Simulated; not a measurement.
```sh
dft run in.yaml --threads 2 --pin off --events-out ev --progress --plain --max-ram 4352MiB
```

```yaml
crystal:
  periodic: [false, false, false]
  atoms:
    - {symbol: N, position_ang: [0.717400, 0.666812, -0.095671]}
    - {symbol: B, position_ang: [-0.342359, -0.455256, -0.097508]}
    - {symbol: Si, position_ang: [-1.759153, -1.254013, 0.633008]}
    - {symbol: H, position_ang: [-2.108078, -2.439387, -0.219661]}
    - {symbol: H, position_ang: [0.670270, 1.275193, -0.913750]}
    - {symbol: H, position_ang: [0.518956, 1.242639, 0.724578]}
    - {symbol: H, position_ang: [1.674740, 0.325222, -0.003906]}
basis:
  gaussian: {orbitals: def2-TZVPP}
hamiltonian: {xc: pbe0, dispersion: d4}
output: {orbitals: {seedname: orbitals}}
```

What structure does this define?

Formula BH4NSi. This geometry has Cs symmetry. Coordination: 1 N tetrahedral; 1 B bent; 1 Si bent.

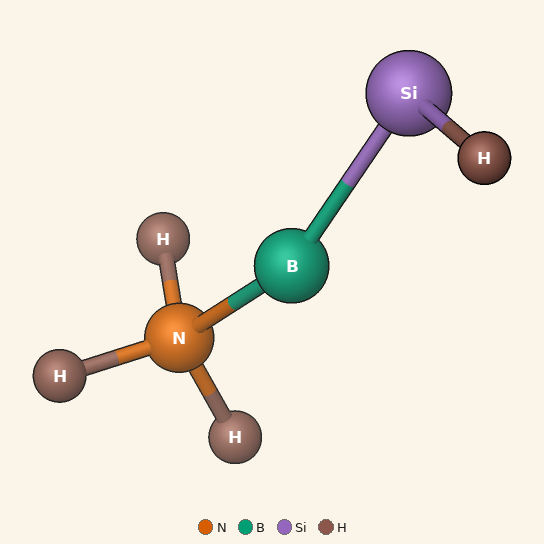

Timing: the PBE0-D4/def2-TZVPP run behind this (7 atoms in its input) took 1.2 s (wall time) on 2 threads of Intel Xeon 6975P-C. The host was shared, so the time is rough. The program was a development build.
